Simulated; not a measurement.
# CsPbCl3 (model cell, started as cubic perovskite with Pb in the octahedra), mode at Γ of 11.4i cm⁻¹, pattern of space group no. 155: energy from the parent against largest atomic shift, fitted and tested on a withheld row

System: CsPbCl3 (model cell, started as cubic perovskite with Pb in the octahedra), mode at Γ of 11.4i cm⁻¹, pattern of space group no. 155, 1 Cs, 1 Pb and 3 Cl in the cell. Cell as run: a = 5.626, b = 5.626, c = 5.626 Å, angles 90.0, 90.0, 90.0°, 5 atoms. From the study “What CsPbCl3 (model cell, started as cubic perovskite with Pb in the octahedra) distorts into”.

Method: DFT PBEsol, scalar-relativistic, plane waves, PAW. Settings shared by all rows: cutoff 420 eV, 4×4×4 k-mesh. How so shallow a well moves with the k mesh was not tested. Each path keeps the symmetry of its pattern, so a lower phase may lie along a pattern not tried. Spin-orbit coupling is left out, which can matter for the heavy elements here.

The table, with one value held back:

```tsv
largest atomic shift (Å)	energy from the parent (meV/atom)
0	0.000
0.04	-0.008
0.08	-0.023
0.14	?
0.22	0.294
0.32	1.852
0.45	7.975
```

**Question.** What energy from the parent should the row at largest atomic shift = 0.14 Å hold? Fit a suitable law to the other rows.

**Law.** Measured from the parent, where it is zero, the energy is expanded in even powers of the amplitude, as for a mode whose two signs are alike. In symbols, E = c2 u² + c4 u⁴ + c6 u⁶, with energy from the parent in meV/atom.

**Fit.** Least squares on 5 rows gives c2 = -5.01254, c4 = 232.063 and c6 = -63.3422.

```tsv
largest atomic shift (Å)	computed	fit	computed − fit
0.04	-0.008	-0.0074	-0.0006
0.08	-0.023	-0.0226	-0.0004
0.22	0.294	0.2938	0.0002
0.32	1.852	1.8521	-0.0001
0.45	7.975	7.9750	0.0000
```

The quadratic term is negative, so the parent is unstable along this mode; the fit's minimum lies at u = 0.104 Å, 0.0271 meV/atom down.

**Prediction.** At largest atomic shift = 0.14 Å the law predicts -0.0096 meV/atom. The computed value is -0.010 meV/atom, within one unit of its last digit of the prediction. The row lies between fitted rows, so this is an interpolation. The miss is of the size of the rounding of the printed values.

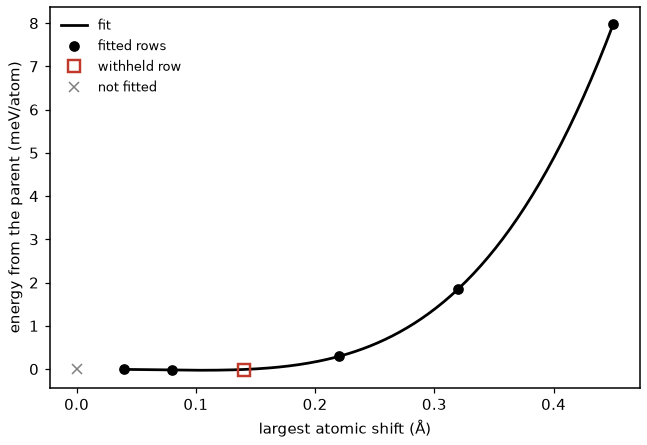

The rows, the fitted law and the withheld row.

Wall times in the study that this comes from, which may hold more runs than are used here (PBEsol, CsPbCl3, 5 atoms, k-mesh 4×4×4, cutoff 420 eV), all on 8 threads of AMD EPYC 7R43 (Zen 3), shared host:

| run | q-mesh | runs | wall time |
| --- | --- | --- | --- |
| SCF | – | 37 | 0.89 to 7.3 s each |
| cell relaxation | – | 6 | 6.6 to 46 s each |
| DFPT phonons | 1×1×1 | 1 | 2 min |
| DFPT phonons and Raman tensors | – | 3 | 10 to 12 min each |

[Logs are printed without paths, hosts, clocks, repeated set-up lines and the standing remarks that a program may print on its own settings, such as how far it seeks lower states.]

[Hosts, paths, dates, database ids (printed as entryN), source tags and the programs' standing remarks are cut or masked in the printed files.]
